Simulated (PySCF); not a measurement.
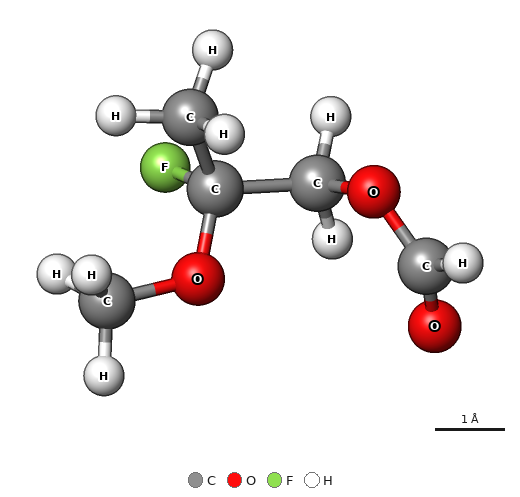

Figure 1. The structure as given in the input (ball-and-stick view, seen at a tilt).

## Excited-state calculation of C$_{5}$H$_{9}$FO$_{3}$

System: C$_{5}$H$_{9}$FO$_{3}$.
Method: TDDFT KT3/pcSseg-1, vertical, gas phase, core orbitals frozen in the response (PySCF 2.14.0).

The geometry comes from this level: GFN2-xTB. It belongs to a series of runs on one base structure; here: KT3/pcSseg-1; 25 states.

The input
```
{"job": {"kind": "uv", "xc": "KT3", "basis": "pcSseg-1", "nstates": 25, "ntriplets": 2, "tda": false}, "charge": 0, "multiplicity": 1}
C     -2.042212    -0.760867     0.579254
O     -0.680380    -0.782063     0.180491
C     -0.342096    -0.032202    -0.920671
C     -0.716869     1.444506    -0.861078
F     -0.981331    -0.575269    -2.047050
C      1.164572    -0.239069    -1.156830
O      1.907770     0.437225    -0.153262
C      2.603779    -0.302640     0.700065
O      2.729880    -1.487580     0.694645
H     -2.700659    -0.948688    -0.271827
H     -2.143336    -1.567314     1.301681
H     -2.305801     0.188307     1.053872
H     -1.797638     1.559088    -0.852227
H     -0.318584     1.948878    -1.736549
H     -0.288951     1.883322     0.035551
H      1.383706    -1.310947    -1.120599
H      1.439409     0.175267    -2.129302
H      3.079980     0.376363     1.427419
```

The first line tells a small driver script what to run in PySCF; the rest is the geometry in Å.

Machine: 1 CPU thread, shared host.

Launch command:
```bash
OMP_NUM_THREADS=1 python <driver script> task.json out
```

The program's output
```
coarse grid: 15360 points
cycle   1  E = -528.2367245585  dE =  1.268e+00  |g| = 1.304e+00  |ddm| = 3.640e+00
cycle   2  E = -527.0779501571  dE =  1.159e+00  |g| = 2.703e+00  |ddm| = 3.168e+00
cycle   3  E = -528.4498849274  dE = -1.372e+00  |g| = 6.626e-01  |ddm| = 2.619e+00
cycle   4  E = -528.5353920136  dE = -8.551e-02  |g| = 1.920e-01  |ddm| = 5.444e-01
cycle   5  E = -528.5410764176  dE = -5.684e-03  |g| = 6.839e-02  |ddm| = 1.358e-01
cycle   6  E = -528.5420300604  dE = -9.536e-04  |g| = 1.775e-02  |ddm| = 5.481e-02
cycle   7  E = -528.5420811432  dE = -5.108e-05  |g| = 6.573e-03  |ddm| = 1.484e-02
cycle   8  E = -528.5420888293  dE = -7.686e-06  |g| = 1.792e-03  |ddm| = 5.827e-03
final grid: 149616 points
cycle   9  E = -528.6906898806  dE = -2.665e-04  |g| = 3.326e-02  |ddm| = 6.976e-02
cycle  10  E = -528.6901615397  dE =  5.283e-04  |g| = 6.471e-02  |ddm| = 6.443e-02
cycle  11  E = -528.6908577874  dE = -6.962e-04  |g| = 4.860e-03  |ddm| = 4.683e-02
cycle  12  E = -528.6908617077  dE = -3.920e-06  |g| = 2.298e-03  |ddm| = 4.264e-03
cycle  13  E = -528.6908626240  dE = -9.163e-07  |g| = 6.540e-04  |ddm| = 1.779e-03
cycle  14  E = -528.6908627069  dE = -8.287e-08  |g| = 1.738e-04  |ddm| = 6.041e-04
cycle  15  E = -528.6908627124  dE = -5.499e-09  |g| = 5.244e-05  |ddm| = 1.509e-04
cycle  16  E = -528.6908627129  dE = -5.277e-10  |g| = 1.389e-05  |ddm| = 4.598e-05
```

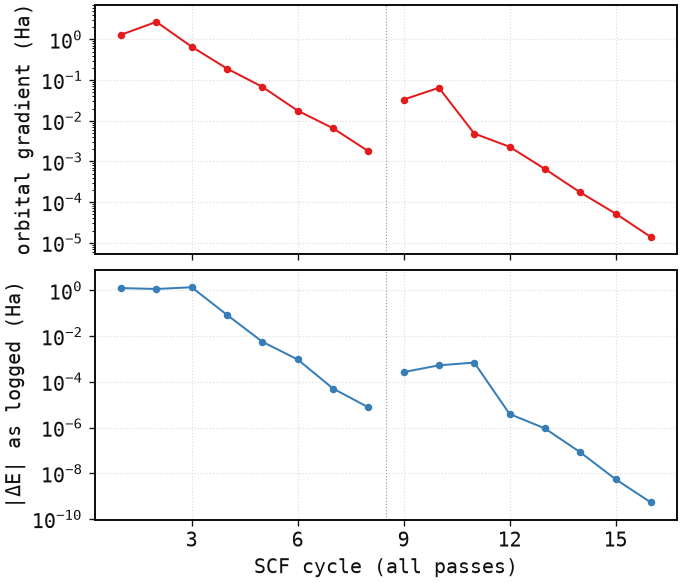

Figure 2. Convergence of the self-consistent field: orbital gradient and size of the energy change against the SCF cycle. The dotted line marks the change from a coarse to the final integration grid. The first 8 cycles use a coarse grid, the final grid takes over at cycle 9, and the field converges after 16 cycles in all.

```
converged SCF energy = -528.6908627129

Static polarisability (au): isotropic 65.591, principal 59.770 63.895 73.109

Singlet excitations
state   eV       nm        f      main configurations
  1   6.0064    206.4   0.00336   H-1->L 0.63, H->L 0.34
  2   6.0575    204.7   0.00075   H->L 0.66, H-1->L 0.34
  3   6.8961    179.8   0.02231   H-2->L 0.60, H-3->L 0.37
  4   7.2920    170.0   0.00073   H->L+1 0.97
  5   7.3861    167.9   0.00210   H-1->L+1 0.99
  6   7.5656    163.9   0.01569   H->L+2 0.34, H-3->L 0.31, H-4->L 0.15
  7   7.7108    160.8   0.02824   H->L+2 0.56, H-4->L 0.19
  8   7.8115    158.7   0.00789   H-1->L+2 0.94
  9   7.9228    156.5   0.02816   H->L+3 0.69, H-4->L 0.21
 10   7.9592    155.8   0.00763   H-1->L+3 0.88
 11   7.9859    155.3   0.03448   H-2->L+1 0.74, H->L+3 0.10, H-4->L 0.09
 12   8.0262    154.5   0.04540   H-4->L 0.24, H-5->L 0.22, H-2->L+1 0.20
 13   8.2549    150.2   0.01918   H-5->L 0.46, H->L+4 0.20, H-6->L 0.18
 14   8.3446    148.6   0.01572   H->L+4 0.51, H-1->L+4 0.22, H-6->L 0.21
 15   8.3760    148.0   0.01006   H-1->L+4 0.67, H->L+4 0.13, H-2->L+2 0.11
 16   8.3999    147.6   0.03270   H-2->L+2 0.71, H-6->L 0.19
 17   8.5272    145.4   0.02542   H-3->L+1 0.52, H-6->L 0.15
 18   8.5578    144.9   0.01909   H-3->L+1 0.43, H-6->L 0.14
 19   8.5995    144.2   0.00373   H-2->L+3 0.93
 20   8.7405    141.9   0.01058   H->L+5 0.83
 21   8.7899    141.1   0.00536   H-1->L+5 0.95
 22   8.8548    140.0   0.00452   H->L+6 0.89
 23   8.9256    138.9   0.00287   H-3->L+2 0.70, H-1->L+6 0.22
 24   8.9486    138.6   0.01863   H-1->L+6 0.73, H-3->L+2 0.21
 25   8.9985    137.8   0.00342   H-2->L+4 0.81, H-7->L 0.12

Triplet excitations (Tamm-Dancoff, eV): 5.4665 5.7718
```

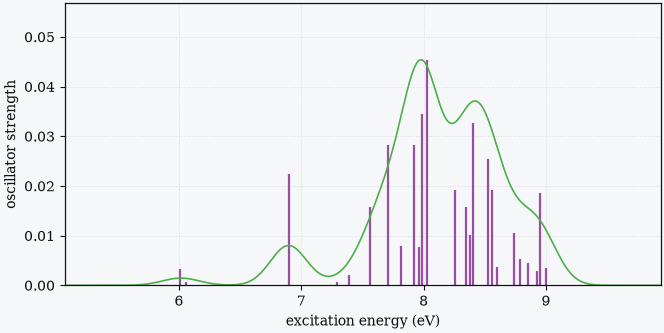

Figure 3. Computed excitations as sticks (degenerate states added up, dark ones marked on the axis), with a Gaussian envelope of 0.35 eV full width at half maximum, scaled to the tallest. Of the 25 states the lowest lies at 6.01 eV (f = 0.003); the strongest line is at 8.03 eV, or 154 nm (f = 0.045).

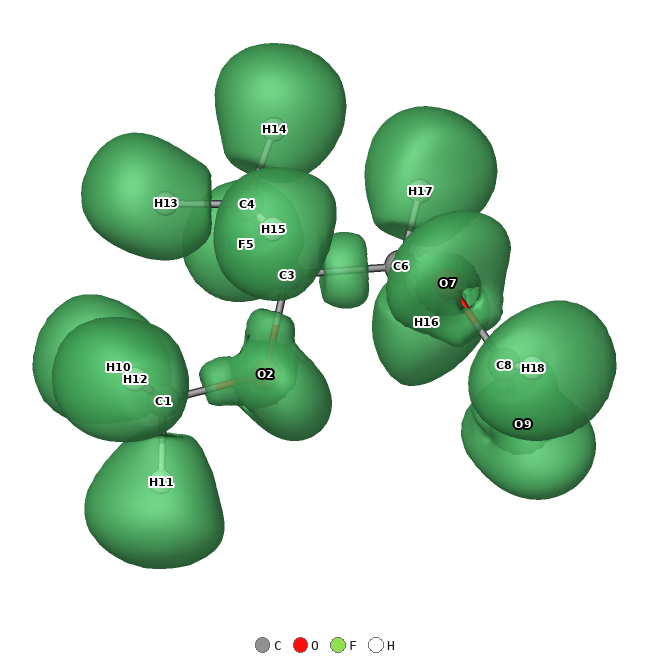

Figure 4. Isosurface of the ELF at 0.75 (green), seen face on. Core shells and regions of very low density are left out. Values along some short contacts: C–O (1.19 Å): the ELF peaks at about 0.90 between the atoms; a multiple bond by its length, whose ELF region spreads away from the axis.

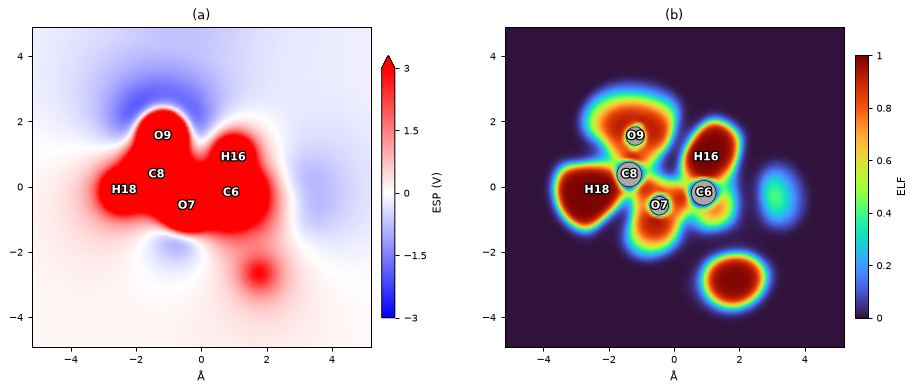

Figure 5. (a) electrostatic potential; (b) electron localisation function on the plane of atoms C6, O7 and C8. Grey discs, where drawn, cover atomic cores. Atoms in the plane: C, O and H. C–O (1.19 Å): the ELF peaks at about 0.90 between the atoms; a double or triple bond. C–H (1.09 Å): the ELF climbs to about 1 towards the hydrogen, as it does in any bond to H; a covalent bond by its length. C–O (1.33 Å): the ELF peaks at about 0.85 between the atoms, which marks a polar covalent bond.

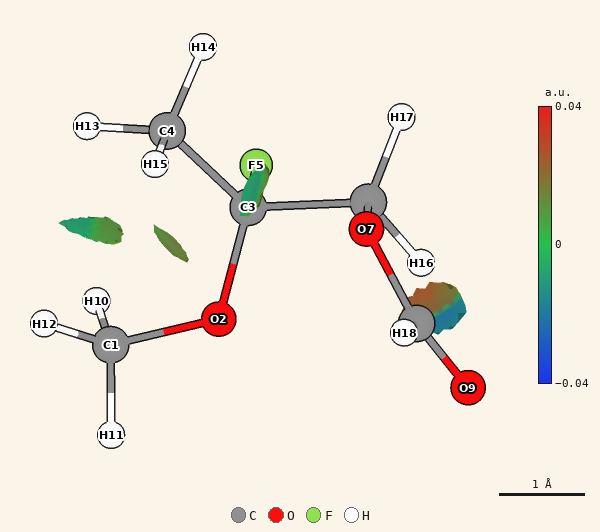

Figure 6. Non-covalent interaction (NCI) plot: the surface where the reduced density gradient is 0.5, for densities under 0.05 a.u., coloured by sign(λ₂)ρ; seen at a tilt.

Results in brief

- outcome: converged
- total energy: −528.690863 hartree
- HOMO: −6.78 eV
- LUMO: −0.87 eV
- dipole moment: 2.97 D
- mean polarisability: 65.59 a.u.
- lowest singlet excitation: 6.01 eV
- wall time: 3.1 min
- peak memory: 0.73 GiB

Settings noted for this run: KT3/pcSseg-1; 25 states.
